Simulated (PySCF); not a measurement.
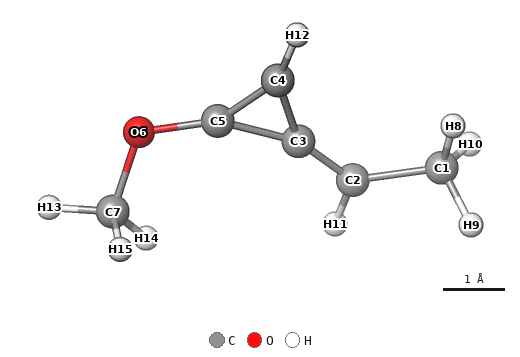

**Figure 1.** The structure as given in the input (ball-and-stick view, seen at a tilt; atoms are numbered from 1 in the order of the input). Bond lengths as drawn: C–C 1.31 to 1.50 Å, C–H 1.06 to 1.09 Å and C–O 1.32 to 1.42 Å.

## NMR shielding calculation, with input and output: C$_{6}$H$_{8}$O

System: C$_{6}$H$_{8}$O.
Method: GIAO PBE0/pcSseg-1 NMR shielding, non-relativistic, gas phase (PySCF 2.14.0).

The geometry comes from this level: GFN2-xTB, NEB image 2 of 0 to 8. It belongs to a series of runs on one base structure; here: NEB image 2 of 0 to 8. Figures and captions count atoms from 1; the log counts them from 0 in places.

## The program's output
```
coarse grid: 12568 points
cycle   1  E = -308.0175191441  dE =  1.192e+00  |g| = 5.533e-01  |ddm| = 3.550e+00
cycle   2  E = -307.9701246326  dE =  4.739e-02  |g| = 7.365e-01  |ddm| = 1.173e+00
cycle   3  E = -308.0845298554  dE = -1.144e-01  |g| = 1.113e-01  |ddm| = 7.288e-01
cycle   4  E = -308.0870905470  dE = -2.561e-03  |g| = 4.169e-02  |ddm| = 1.385e-01
cycle   5  E = -308.0874767679  dE = -3.862e-04  |g| = 1.480e-02  |ddm| = 4.951e-02
cycle   6  E = -308.0875250241  dE = -4.826e-05  |g| = 4.752e-03  |ddm| = 1.821e-02
cycle   7  E = -308.0875298681  dE = -4.844e-06  |g| = 1.467e-03  |ddm| = 5.145e-03
final grid: 121432 points
cycle   8  E = -308.1413745258  dE = -2.447e-05  |g| = 1.020e-02  |ddm| = 3.290e-02
cycle   9  E = -308.1413546292  dE =  1.990e-05  |g| = 1.466e-02  |ddm| = 1.781e-02
cycle  10  E = -308.1413952774  dE = -4.065e-05  |g| = 1.893e-03  |ddm| = 1.143e-02
cycle  11  E = -308.1413960512  dE = -7.738e-07  |g| = 3.170e-04  |ddm| = 1.930e-03
cycle  12  E = -308.1413960712  dE = -2.002e-08  |g| = 1.438e-04  |ddm| = 4.264e-04
cycle  13  E = -308.1413960763  dE = -5.133e-09  |g| = 2.322e-05  |ddm| = 1.628e-04
cycle  14  E = -308.1413960765  dE = -1.168e-10  |g| = 6.770e-06  |ddm| = 2.738e-05
```

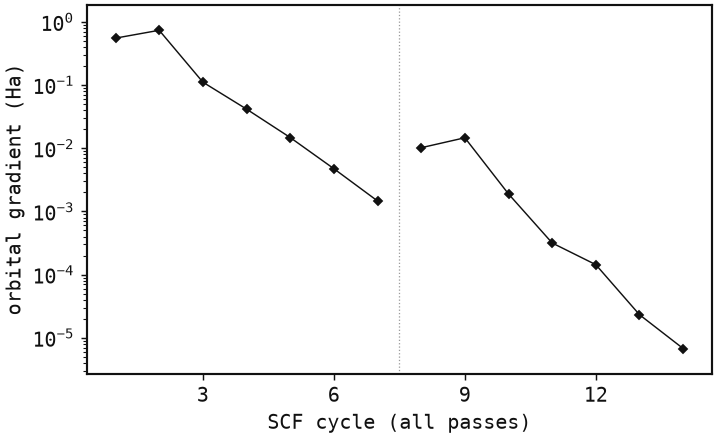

**Figure 2.** Convergence of the self-consistent field: orbital gradient against the SCF cycle. The dotted line marks the change from a coarse to the final integration grid. The first 7 cycles use a coarse grid, the final grid takes over at cycle 8, and the field converges after 14 cycles in all.

```
converged SCF energy = -308.1413960765

GIAO shielding tensors (ppm)
atom      isotropic    diamagn.    paramagn.     s11        s22        s33       span
  0 C      168.614     246.934     -78.320    158.298    161.229    186.316     28.018
  1 C      114.487     254.950    -140.463     50.320    123.766    169.376    119.056
  2 C       65.394     257.902    -192.508    -45.781     64.395    177.568    223.348
  3 C       85.328     256.748    -171.420     -1.103     75.236    181.850    182.953
  4 C       27.302     254.624    -227.322    -71.840     45.051    108.695    180.535
  5 O      233.264     393.212    -159.948     90.648    271.236    337.907    247.260
  6 C      125.720     245.679    -119.959     96.070     98.284    182.805     86.736
  7 H       30.113      29.981       0.132     26.177     29.554     34.608      8.431
  8 H       29.862      28.610       1.251     25.416     27.845     36.324     10.907
  9 H       29.771      27.754       2.018     25.453     27.515     36.346     10.893
 10 H       27.635      33.425      -5.790     23.203     29.532     30.170      6.967
 11 H       25.568      34.363      -8.794     24.391     24.764     27.550      3.159
 12 H       27.542      27.421       0.122     24.037     25.568     33.023      8.986
 13 H       27.519      30.846      -3.328     24.185     26.754     31.616      7.431
 14 H       27.866      29.521      -1.655     24.608     25.568     33.422      8.815
```

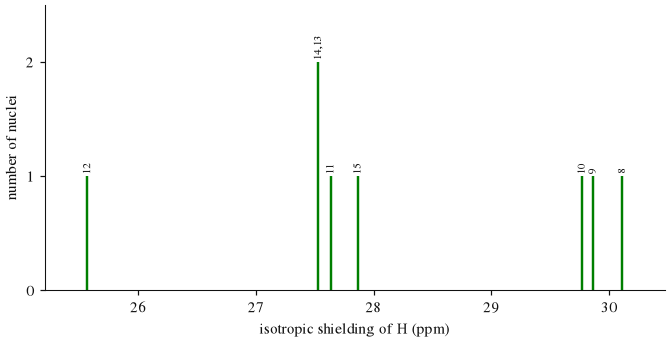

**Figure 3.** Isotropic shieldings of the hydrogen nuclei in this fixed geometry, labelled by atom number; shielding grows to the right, so chemical shift grows to the left. The least shielded is H12 (25.6 ppm), the most shielded H8 (30.1 ppm).

This output came from the following input.

## Input file
```
{"job": {"kind": "nmr", "xc": "PBE0", "basis": "pcSseg-1", "pop": false}, "charge": 0, "multiplicity": 1}
C     -2.739400     0.001000    -0.473500
C     -1.295900     0.338100    -0.715500
C     -0.307300    -0.415300    -0.287300
C      0.166800    -1.632900     0.367700
C      1.079100    -0.774300    -0.068900
O      2.367000    -0.497500    -0.183900
C      2.722000     0.875200    -0.144200
H     -2.820300    -0.897000     0.133500
H     -3.234700     0.819900     0.049600
H     -3.271700    -0.163500    -1.411000
H     -1.100400     1.255300    -1.254000
H     -0.058100    -2.559500     0.833900
H      3.753000     0.939300    -0.487300
H      2.074600     1.487000    -0.775300
H      2.660700     1.232400     0.888700
```

The first line tells a small driver script what to run in PySCF; the rest is the geometry in Å.

Launch command:
```bash
OMP_NUM_THREADS=1 python <driver script> task.json out
```

## Key numbers

```tsv
quantity	value
outcome	converged
total energy	−308.141396 hartree
HOMO	−5.44 eV
LUMO	0.32 eV
dipole moment	1.89 D
isotropic shielding, C	27.3 to 168.6 ppm
isotropic shielding, O	233.3 ppm
isotropic shielding, H	25.6 to 30.1 ppm
hardware	1 CPU thread, shared host
wall time	50 s
peak memory	0.75 GiB
```

Hardware used: one thread of Intel Xeon at 2.5 GHz. The machine was shared with other jobs.
